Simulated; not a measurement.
# Scatterers in a linear C chain, part 2 of 6

Aim: how strongly do single defects scatter electrons in this chain?

DFT PBE, plane waves, PAW; relaxation of a chain's period (the session's first sound run).

So far. Step 2 (Relaxing the period): The cell's length comes to 1.283 Å with no moment.

**3. The wire at its relaxed period**

This step: DFT PBE, plane waves, PAW; channels and complex bands of a perfect chain.

At the relaxed period the Bloch states of the perfect chain are found at each energy: those that move forward count the open channels, and those that decay describe how a disturbance dies away inside the wire itself. An energy step of 0.035 eV is under the 0.039 eV that the program asks for its thermal average at 300 K.

The input, input.yaml:

```yaml
crystal:
  lattice:
    - [7.5, 0.0, 0.0]
    - [0.0, 7.5, 0.0]
    - [0.0, 0.0, 1.2825155507]
  atoms:
    - { symbol: C, position: [0.5, 0.5, 0.0] }
kpoints:
  mp_grid: { grid: [1, 1, 63] }
scf:
  occupations: { method: fermi_dirac, width: 0.05 }
hamiltonian:
  xc: pbe
output:
  transmission:
    e_range: [-2, 2]
    de: 0.035
    kmesh: [1, 1]
    reduced_basis: true
    leads: [[0, 0]]
```

On the command line:

```sh
> dft run input.yaml --threads 4 --pin off --max-ram 8192MiB --backend cpu --events-out ev --progress --plain --runs-dir out
```

Numbers of over 12 decimals in the logs are rounded to 6 here.

Output:

```text
[...]
Crystal: 1 atoms, lattice volume = 72.141 Å³
Basis set: ecut = 420 eV, 1405 PW (Γ)
Bands: 6, of which v1, the nominal top of the filled ones, is band 2 counted from 1 (1 counted from 0)
Symmetry: 16 space group operations
[...]
k-points: 32 of 63
[...]
SCF iter   1: F=—  HF=-249.958402 eV  |F-HF|=—  |Δ(HF+E_count)|=         —  Δρ=3.15e-3  dr2=2.75e-3  ethr=1.77e-3  ⟨swp⟩=5.6  Hψ=1640  notcnv=0
[...]
SCF iter   6: F=-249.959571 eV  HF=-249.959571 eV  |F-HF|=7.53e-12  |Δ(HF+E_count)|=   2.72e-9  Δρ=1.62e-7  dr2=2.01e-11  ethr=7.36e-12  ⟨swp⟩=2.9  Hψ=792  notcnv=0
SCF 1 converged in 6 iterations: F = -249.959571 eV  dr2 = 2.01e-11
[...]
transmission: 2 of 12 steps passed
transmission: 4 of 12 steps passed
[...]
transmission: 12 of 12 steps passed
SCF converged after 6 iterations
Free energy (F): -249.959571 eV
[...]
Internal energy: -249.956000 eV  (E = F + TS)
E sigma→0 (E₀):  -249.957786 eV
Entropy (-TS):   -0.003571 eV (-3.571 meV/atom)
Fermi energy:    -3.691265 eV
[...]
--- Band table (eV; the first three rows and the last of 32) ---
[...]
--- Transmission ---
  basis      : 497 plane waves across, 2 finite elements along
  points     : 1, standing for a mesh of 1 x 1
  filling    : by the input's occupations and mesh, since the crystals that have channels conduct as metals do. If one of these is a semiconductor, that mesh has misplaced its level
  energies   : 115 from -2.000000 to 1.990000 eV about the Fermi level, 0.035000 eV apart; the leads are filled to 0.000000 eV, and channels, transmission and decay are at -0.005000 eV
  crystal 0  : C1, at the sites [0, 0], period 1.2825 Å: whole cells are its period
    offset         : up to 0.0000 Å between an atom of the period and one for which it stands
    filled         : 112.3 meV over the level at which it is neutral
    channels       : 2.000000e0 a spin
    conductance    : 2.7549e14 S/m² at 300 K; may be off by some 0.0 % by where its bands' edges are placed, 0.0 % from the distance to neutral
```

Run time: 3.6 s. Hardware: 4 threads of Arm Neoverse V1, shared host; peak memory 0.33 GiB; 11 s of CPU time.

This step gave:

```yaml
energy_at_zero_smearing: -249.9578 eV
channels_at_the_energy_nearest_the_fermi_level_one_spin: 2
conductance_of_the_lead_as_this_run_defines_it: 2.000 G₀
band_gap: 0 eV
```

The open channels of the lead, one spin stays at 2 for energy from -2 to 1.99 eV.

The slowest values at each energy, most degenerate partners merged, listed up to 1.5 1/Å. The Im kz of the slowest decaying states by energy, zero at the Fermi level:

| energy (eV) | decay 1 (Å⁻¹) | decay 2 (Å⁻¹) | decay 3 (Å⁻¹) | decay 4 (Å⁻¹) |
| --- | --- | --- | --- | --- |
| -2.0000 | 0.866 | 1.27 | 1.47 | - |
| -1.7550 | 0.868 | 1.24 | 1.44 | 1.49 |
| -1.5100 | 0.869 | 1.22 | 1.42 | 1.47 |
| -1.2650 | 0.870 | 1.19 | 1.40 | 1.45 |
| -0.9850 | 0.870 | 1.16 | 1.37 | 1.42 |
| -0.7400 | 0.869 | 1.13 | 1.35 | 1.40 |
| -0.4950 | 0.867 | 1.10 | 1.32 | 1.38 |
| -0.2500 | 0.865 | 1.07 | 1.30 | 1.35 |
| -0.0050 | 0.863 | 1.04 | 1.27 | 1.33 |
| 0.2400 | 0.860 | 1.00 | 1.25 | 1.30 |
| 0.4850 | 0.856 | 0.970 | 1.22 | 1.28 |
| 0.7650 | 0.851 | 0.930 | 1.19 | 1.25 |
| 1.0100 | 0.846 | 0.894 | 1.17 | 1.22 |
| 1.2550 | 0.840 | 0.856 | 1.14 | 1.20 |
| 1.5000 | 0.817 | 0.833 | 1.11 | 1.17 |
| 1.7450 | 0.775 | 0.826 | 1.08 | 1.14 |

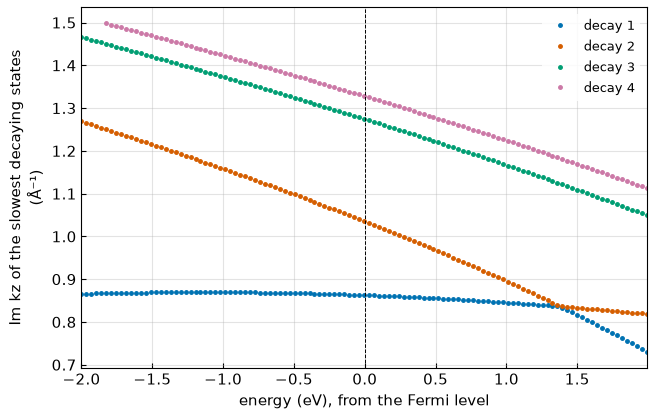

Im kz of the slowest decaying states against energy.

By hand: the program gives 2.7549 × 10^14 S/m² over the cell's cross-section of 56.25 Å² = 5.625 × 10^-19 m², so one cell conducts 1.550 × 10^-4 S. Divided by G0 = 2e²/h = 7.748 × 10^-5 S this is 2.00 G0, a resistance of 6.45 kΩ.

At the computed energy nearest the Fermi level there are 2 channels a spin, and the thermal average gives 2.00 G₀.

**4. Relaxation of the scattering region, 17 atoms, defect S placed at the side, top site**

This step: DFT PBE, plane waves, PAW; relaxation of a junction in a chain, ends held.

System of this step: linear C chain, S placed at the side, top site. The cell holds 17 atoms: 16 C and 1 S. Its edges and angles: a = 7.500 Å, b = 7.500 Å, c = 20.520 Å, α = 90.0°, β = 90.0°, γ = 90.0°. Regions: held atoms, 7 atoms (7 C); free atoms, 10 atoms (9 C and 1 S). Vacuum lies along a and b. The structure's axis is c.

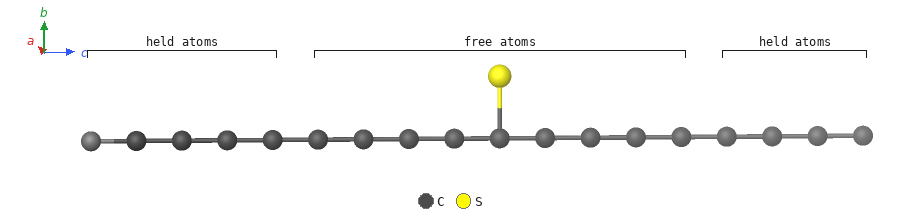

The cell of this step (carbon dark grey, sulfur yellow). Some periodic images of atoms are drawn too.

10 atoms at the defect are free to relax, while 7 stay where the perfect chain has them, so that the ends still repeat as a lead.

The input, input.yaml:

```yaml
crystal:
  lattice:
    - [7.5, 0.0, 0.0]
    - [0.0, 7.5, 0.0]
    - [0.0, 0.0, 20.5202488107]
  atoms:
    - { symbol: C, position: [0.5, 0.5, 0.0] }
    - { symbol: C, position: [0.5, 0.5, 0.0625] }
    - { symbol: C, position: [0.5, 0.5, 0.125] }
    - { symbol: C, position: [0.5, 0.5, 0.1875] }
    - { symbol: C, position: [0.5, 0.5, 0.25] }
    - { symbol: C, position: [0.5, 0.5, 0.3125] }
    - { symbol: C, position: [0.5, 0.5, 0.375] }
    - { symbol: C, position: [0.5, 0.5, 0.4375] }
    - { symbol: C, position: [0.5, 0.5, 0.5] }
    - { symbol: C, position: [0.5, 0.5, 0.5625] }
    - { symbol: C, position: [0.5, 0.5, 0.625] }
    - { symbol: C, position: [0.5, 0.5, 0.6875] }
    - { symbol: C, position: [0.5, 0.5, 0.75] }
    - { symbol: C, position: [0.5, 0.5, 0.8125] }
    - { symbol: C, position: [0.5, 0.5, 0.875] }
    - { symbol: C, position: [0.5, 0.5, 0.9375] }
    - { symbol: S, position: [0.5, 0.734093333, 0.5] }
kpoints:
  mp_grid: { grid: [1, 1, 3] }
scf:
  occupations: { method: fermi_dirac, width: 0.05 }
hamiltonian:
  xc: pbe
relax:
  constraints: [{ sites: [0, 1, 2, 3, 13, 14, 15] }]
  f_tol: 0.03
  max_steps: 40
```

Output:

```text
[...]
Crystal: 17 atoms, lattice volume = 1154.264 Å³
Basis set: ecut = 420 eV, 22613 PW (Γ), exchange–correlation on 108×108×288 points (8 copies of the dense FFT grid, shifted against one another)
Bands: 52, of which v1, the nominal top of the filled ones, is band 35 counted from 1 (34 counted from 0)
Symmetry: 4 space group operations
[...]
k-points: 2 of 3
[...]
SCF iter   1: F=—  HF=-4898.962819 eV  |F-HF|=—  |Δ(HF+E_count)|=         —  Δρ=6.84e-3  dr2=2.65e0  ethr=1.77e-3  ⟨swp⟩=13.0  Hψ=712  notcnv=0  defer=5
[...]
SCF iter   8: F=-4898.753602 eV  HF=-4898.753603 eV  |F-HF|=1.32e-7  |Δ(HF+E_count)|=   1.29e-5  Δρ=1.13e-5  dr2=2.49e-6  ethr=3.21e-8  ⟨swp⟩=4.0  Hψ=309  notcnv=0
SCF 1 converged in 8 iterations: F = -4898.753602 eV  dr2 = 2.49e-6
[...]
relax step   1: F+E_penalty+E_count = -4898.75360245 eV  Δ(F+E_penalty+E_count) = +0.000e0 eV  max|allowed force component| = 3.627e0 eV/Å  Δτ_max = 0.0000 Å  (8 SCF iters, dr2 threshold 2.25e-5 eV, accepted)
[...]
SCF iter   6: F=-4899.087081 eV  HF=-4899.087087 eV  |F-HF|=6.55e-6  |Δ(HF+E_count)|=   7.92e-5  Δρ=4.08e-5  dr2=1.42e-5  ethr=1.43e-7  ⟨swp⟩=3.0  Hψ=402  notcnv=0
SCF 2 converged in 6 iterations: F = -4899.087081 eV  dr2 = 1.42e-5
relax step   2: F+E_penalty+E_count = -4899.08708082 eV  Δ(F+E_penalty+E_count) = -3.335e-1 eV  max|allowed force component| = 1.729e0 eV/Å  Δτ_max = 0.1576 Å  (6 SCF iters, dr2 threshold 1.00e-4 eV, accepted)
[...]
SCF iter   6: F=-4899.397558 eV  HF=-4899.397560 eV  |F-HF|=2.12e-6  |Δ(HF+E_count)|=   8.11e-6  Δρ=2.63e-5  dr2=5.89e-6  ethr=1.10e-7  ⟨swp⟩=4.0  Hψ=323  notcnv=0
SCF 3 converged in 6 iterations: F = -4899.397558 eV  dr2 = 5.89e-6
[...]
relax step   3: F+E_penalty+E_count = -4899.39755827 eV  Δ(F+E_penalty+E_count) = -3.105e-1 eV  max|allowed force component| = 2.318e0 eV/Å  Δτ_max = 0.1944 Å  (6 SCF iters, dr2 threshold 1.00e-4 eV, accepted)
[... from here on, the SCF cycles and remarks between the steps are left out ...]
relax step   4: F+E_penalty+E_count = -4899.72454395 eV  Δ(F+E_penalty+E_count) = -3.270e-1 eV  max|allowed force component| = 2.472e0 eV/Å  Δτ_max = 0.2000 Å  (6 SCF iters, dr2 threshold 1.00e-4 eV, accepted)
relax step   5: F+E_penalty+E_count = -4900.04606009 eV  Δ(F+E_penalty+E_count) = -3.215e-1 eV  max|allowed force component| = 1.311e0 eV/Å  Δτ_max = 0.1944 Å  (6 SCF iters, dr2 threshold 1.00e-4 eV, accepted)
relax step   6: F+E_penalty+E_count = -4900.14275436 eV  Δ(F+E_penalty+E_count) = -9.669e-2 eV  max|allowed force component| = 6.493e-1 eV/Å  Δτ_max = 0.2000 Å  (7 SCF iters, dr2 threshold 1.00e-4 eV, accepted)
relax step   7: F+E_penalty+E_count = -4900.11256803 eV  Δ(F+E_penalty+E_count) = +3.019e-2 eV  max|allowed force component| = 1.461e0 eV/Å  Δτ_max = 0.0990 Å  (5 SCF iters, dr2 threshold 1.00e-4 eV, rejected (line search))
relax step   8: F+E_penalty+E_count = -4900.16737601 eV  Δ(F+E_penalty+E_count) = -2.462e-2 eV  max|allowed force component| = 2.904e-1 eV/Å  Δτ_max = 0.0481 Å  (11 SCF iters, accepted)
relax step   9: F+E_penalty+E_count = -4900.17102469 eV  Δ(F+E_penalty+E_count) = -3.649e-3 eV  max|allowed force component| = 1.144e-1 eV/Å  Δτ_max = 0.0607 Å  (5 SCF iters, dr2 threshold 1.69e-5 eV, accepted)
relax step  10: F+E_penalty+E_count = -4900.17150839 eV  Δ(F+E_penalty+E_count) = -4.837e-4 eV  max|allowed force component| = 2.024e-2 eV/Å  Δτ_max = 0.0180 Å  (6 SCF iters, dr2 threshold 2.03e-6 eV, accepted)
[...]
SCF iter   4: F=-4900.171509 eV  HF=-4900.171509 eV  |F-HF|=2.51e-8  |Δ(HF+E_count)|=   1.01e-8  Δρ=1.57e-6  dr2=4.95e-8  ethr=1.43e-10  ⟨swp⟩=2.5  Hψ=341  notcnv=0
SCF 11 converged in 4 iterations: F = -4900.171509 eV  dr2 = 4.95e-8
relax step  11: F+E_penalty+E_count = -4900.17150911 eV  Δ(F+E_penalty+E_count) = -7.215e-7 eV  max|allowed force component| = 2.033e-2 eV/Å  Δτ_max = 0.0000 Å  (4 SCF iters, accepted)
SCF converged after 4 iterations
Free energy (F): -4900.171509 eV
[...]
Internal energy: -4900.110917 eV  (E = F + TS)
E sigma→0 (E₀):  -4900.141213 eV
Entropy (-TS):   -0.060593 eV (-3.564 meV/atom)
Fermi energy:    -3.683148 eV
[...]
--- Forces (eV/Å), atoms counted from 1 ---
  atom   1  C      0.00000000     0.00231702     0.00000000
  atom   2  C      0.00000000    -0.00618573    -0.40591959
  atom   3  C      0.00000000    -0.02314400     0.91439675
  atom   4  C      0.00000000     0.01888581     0.10658939
  atom   5  C      0.00000000     0.00059137    -0.01001468
  atom   6  C      0.00000000     0.00522756    -0.00807198
  atom   7  C      0.00000000    -0.00233384     0.00425121
  atom   8  C      0.00000000    -0.00138465    -0.00060048
  atom   9  C      0.00000000     0.02033325     0.00000000
  atom  10  C      0.00000000    -0.00138465     0.00060048
  atom  11  C      0.00000000    -0.00233384    -0.00425121
  atom  12  C      0.00000000     0.00522756     0.00807198
  atom  13  C      0.00000000     0.00059137     0.01001468
  atom  14  C      0.00000000     0.01888581    -0.10658939
  atom  15  C      0.00000000    -0.02314400    -0.91439675
  atom  16  C      0.00000000    -0.00618573     0.40591959
  atom  17  S      0.00000000    -0.00589660     0.00000000
  max |Σ_I F_I| component: 6.67e-5 eV/Å
--- Relaxed structure (11 steps of the walk, 10 accepted, 0 SCFs on fresh bases) ---
  F+E_penalty+E_count = -4900.17150911 eV   max|allowed force component| = 2.033e-2 eV/Å
  atoms:
    - { symbol: C, position: [0.5, 0.5, 0.0] }
    - { symbol: C, position: [0.5, 0.5, 0.0625] }
    - { symbol: C, position: [0.5, 0.5, 0.125] }
    - { symbol: C, position: [0.5, 0.5, 0.1875] }
    - { symbol: C, position: [0.5, 0.503335, 0.251124] }
    - { symbol: C, position: [0.5, 0.511321, 0.313133] }
    - { symbol: C, position: [0.5, 0.529184, 0.377049] }
    - { symbol: C, position: [0.5, 0.555775, 0.437669] }
    - { symbol: C, position: [0.5, 0.630459, 0.5] }
    - { symbol: C, position: [0.5, 0.555775, 0.562331] }
    - { symbol: C, position: [0.5, 0.529184, 0.622951] }
    - { symbol: C, position: [0.5, 0.511321, 0.686867] }
    - { symbol: C, position: [0.5, 0.503335, 0.748876] }
    - { symbol: C, position: [0.5, 0.5, 0.812500] }
    - { symbol: C, position: [0.5, 0.5, 0.875] }
    - { symbol: C, position: [0.5, 0.5, 0.937500] }
    - { symbol: S, position: [0.5, 0.857909, 0.5] }
```

Wall time 30 s (4 threads); peak memory 0.99 GiB; 1.9 min of CPU time.

Relaxation path:

| step | energy less that of the first step (eV) | largest force component (eV/Å) |
| --- | --- | --- |
| 1 | 0.0000 | 3.6270 |
| 2 | -0.3335 | 1.7289 |
| 3 | -0.6440 | 2.3180 |
| 4 | -0.9709 | 2.4719 |
| 5 | -1.2925 | 1.3106 |
| 6 | -1.3892 | 0.6493 |
| 7 | -1.3590 | 1.4606 |
| 8 | -1.4138 | 0.2904 |
| 9 | -1.4174 | 0.1144 |
| 10 | -1.4179 | 0.0202 |
| 11 | -1.4179 | 0.0203 |

Relaxation step 7 was tried and not accepted.

Forces are held to the 4 operations that the run works with; a distortion that breaks them can't arise in this run.

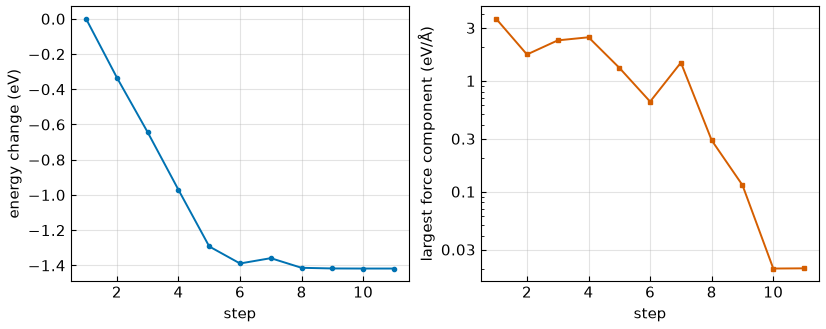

Energy and largest force along the relaxation.

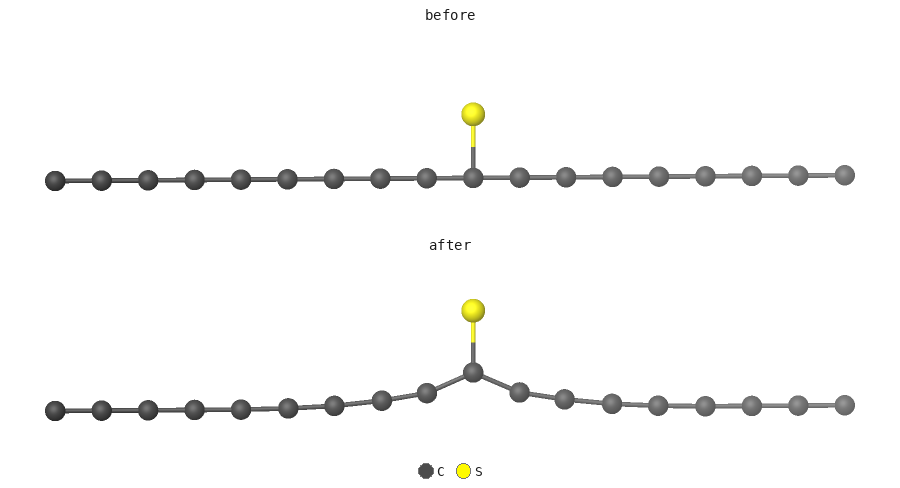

Before and after, at one scale.

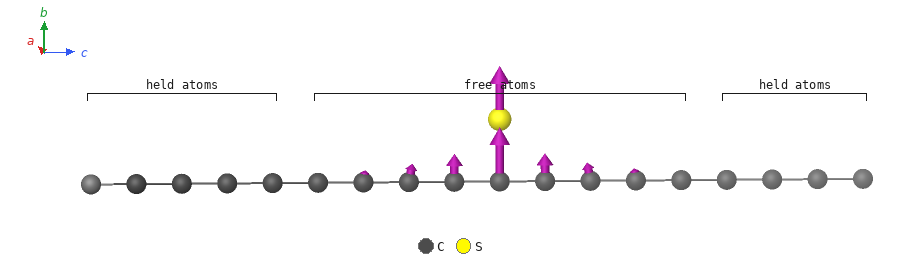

Displacements in the relaxation, exaggerated; the longest in the cell stands for 0.98 Å. Some periodic images of atoms are drawn too.

The atoms that moved most (Å):

| atom | dx | dy | dz | length |
| --- | --- | --- | --- | --- |
| C9 | 0.000 | 0.978 | 0.000 | 0.978 |
| S17 | 0.000 | 0.929 | 0.000 | 0.929 |
| C10 | 0.000 | 0.418 | -0.003 | 0.418 |
| C8 | 0.000 | 0.418 | 0.003 | 0.418 |
| C11 | 0.000 | 0.219 | -0.042 | 0.223 |
| C7 | 0.000 | 0.219 | 0.042 | 0.223 |
| C12 | 0.000 | 0.085 | -0.013 | 0.086 |
| C6 | 0.000 | 0.085 | 0.013 | 0.086 |

Numbers from this step:

```
energy at zero smearing : -4900.1412 eV
```

The largest force component on a free atom ends at 0.020 eV/Å, under the limit of 0.03. S ends nearest to C at 1.71 Å. 1 atom of the wire itself, hydrogen apart, moved by over 0.45 Å, up to 0.98 Å.

[end of part 2 of 6]

[Logs are printed without paths, hosts, clocks, repeated set-up lines and the standing remarks that a program may print on its own settings, such as how far it seeks lower states.]

[Hosts, paths, dates, database ids (printed as entryN), source tags and the programs' standing remarks are cut or masked in the printed files.]
